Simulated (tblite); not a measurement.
## Frequency calculation of C$_{4}$H$_{7}$BF$_{2}$Si

C$_{4}$H$_{7}$BF$_{2}$Si, SMILES C#C[SiH2]CCB(F)F, computed with GFN2-xTB harmonic vibrations, gas phase (tblite 0.8.0).

It belongs to a series of runs on one base structure; here: H on Si replaced by ethynyl.

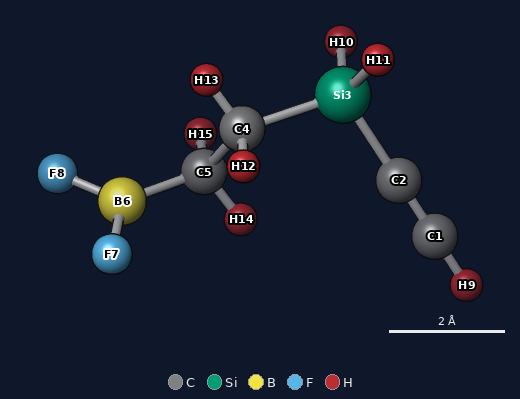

The input geometry (ball-and-stick view, seen at a tilt; atoms are numbered from 1 in the order of the input).

## Key numbers

```json
{"quantity": "outcome", "value": "converged"}
{"quantity": "total energy", "value": "−668.7104 eV"}
{"quantity": "zero-point energy", "value": "61.8450 kcal/mol"}
{"quantity": "hardware", "value": "1 CPU thread, shared host"}
{"quantity": "peak memory", "value": "0.18 GiB"}
```

## Input
```
{"job": {"kind": "ir", "xc": "GFN2-xTB", "basis": "xTB"}, "charge": 0, "multiplicity": 1}
C     -3.061360    -0.716982    -0.901017
C     -2.343969    -0.015937    -0.237532
Si    -1.229220     1.066276     0.768394
C      0.544526     0.811116     0.115881
C      0.990750    -0.665598     0.180615
B      2.437753    -0.826156    -0.424063
F      2.704702    -0.621748    -1.700183
F      3.507122    -1.121277     0.291577
H     -3.691350    -1.329491    -1.480646
H     -1.317876     0.655778     2.175115
H     -1.626862     2.466307     0.586312
H      0.615279     1.152207    -0.917965
H      1.242960     1.421597     0.690836
H      0.268655    -1.259877    -0.384316
H      0.954476    -1.008225     1.215079
```

The first line tells a small driver script what to run in tblite; the rest is the geometry in Å.

Launched with:
```bash
OMP_NUM_THREADS=1 python <driver script> task.json out
```

## What the program printed
```
mode    cm-1     km/mol
  1     -10.5      0.10
  2      40.2      1.03
  3      51.2      0.18
  4     104.2      1.07
  5     129.2      0.59
  6     200.0      0.14
  7     214.4      1.86
  8     290.1      8.24
  9     307.4     12.27
 10     435.5     27.23
 11     485.9     91.53
 12     534.2     53.12
 13     559.9      4.07
 14     650.2     24.59
 15     661.0     81.23
 16     685.4     38.04
 17     686.8     57.68
 18     731.0     71.52
 19     764.6    124.56
 20     769.8    291.41
 21     783.4    131.88
 22     860.9     43.02
 23    1038.4      4.40
 24    1070.0     10.18
 25    1198.2     45.58
 26    1245.6    251.90
 27    1262.6    313.11
 28    1282.1    227.25
 29    1320.4    109.75
 30    1472.6      6.19
 31    1483.3      2.91
 32    2206.6     45.97
 33    2218.5    401.48
 34    2233.1    229.36
 35    2966.6      2.46
 36    2975.8     62.84
 37    2988.5     18.35
 38    3002.1     38.87
 39    3352.0      0.97
```

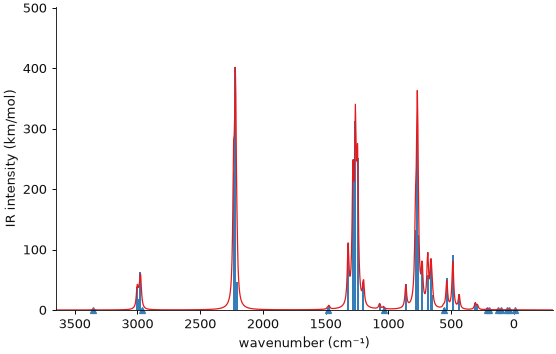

Harmonic infrared spectrum, unscaled: sticks (degenerate modes added up, dark ones marked on the axis) with a Lorentzian envelope of 16 cm⁻¹ full width, scaled to the tallest stick; imaginary modes are drawn at negative wavenumbers. 39 modes from 10i to 3352 cm⁻¹, 1 imaginary beyond 8i (10i cm⁻¹): not a clean minimum; so soft a mode can be a shallow saddle, an incomplete relaxation or noise of the force constants. The strongest line is at 2218 cm⁻¹ (401 km/mol).

Time and hardware: the GFN2-xTB harmonic vibrations run behind this (15 atoms in its input) took 0.5 s of wall time on one thread of Arm Neoverse V1. The machine was shared with other jobs, which can slow a run.
